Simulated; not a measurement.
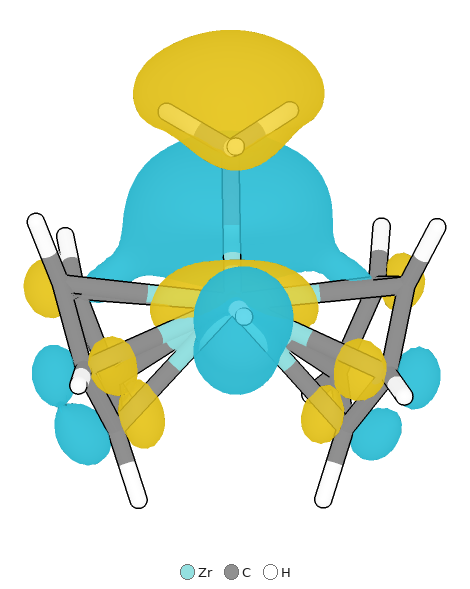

Figure. C11H14Zr (ZrCp2MeH). The HOMO at ±0.08 Å⁻³ᐟ² (yellow and cyan are the two phases), seen across its widest extent.

Geometry: r2SCAN-D4/def2-SVP; core potentials replace the inner electrons of Zr.

Computed with RKS PBE0-D4/def2-TZVP.

```xyz
26

Zr    0.3204   -0.0919    0.0125
C     0.5114    0.2396    2.5144
C     0.1481   -1.1212    2.3183
C    -1.1501   -1.1428    1.7437
C    -1.5939    0.2055    1.5996
C    -0.5669    1.0574    2.0851
H     1.4631    0.5958    2.9128
H     0.7568   -1.9904    2.5639
H    -1.7158   -2.0362    1.4740
H    -2.5636    0.5247    1.2145
H    -0.5915    2.1475    2.1032
C     0.6621   -0.1937   -2.4946
C    -0.3619    0.7630   -2.2738
C    -1.4775    0.0865   -1.7133
C    -1.1459   -1.2982   -1.6142
C     0.1738   -1.4718   -2.1056
H     1.6603    0.0157   -2.8838
H    -0.2955    1.8325   -2.4735
H    -2.4332    0.5393   -1.4456
H    -1.7998   -2.0873   -1.2401
H     0.7188   -2.4126   -2.1692
C     1.6549    1.7014   -0.0673
H     1.8230    2.2596   -1.0006
H     2.5094    0.9733    0.0198
H     1.7491    2.3897    0.7856
H     1.5446   -1.4852    0.1342
```

What is the character of this orbital?

Answer. By Hirshfeld shares it lies mainly on C22 (about 45 %) and Zr1 (about 25 %). Its energy is −6.78 eV.

Run time: the PBE0-D4/def2-TZVP single point behind this (26 atoms in its input) took 28 s (wall time) on 4 threads of Arm Neoverse V2. The command was `dft run in.yaml --threads 4 --pin off --events-out ev --progress --plain --max-ram 6963MiB`. The host was shared, and the program was a development build.
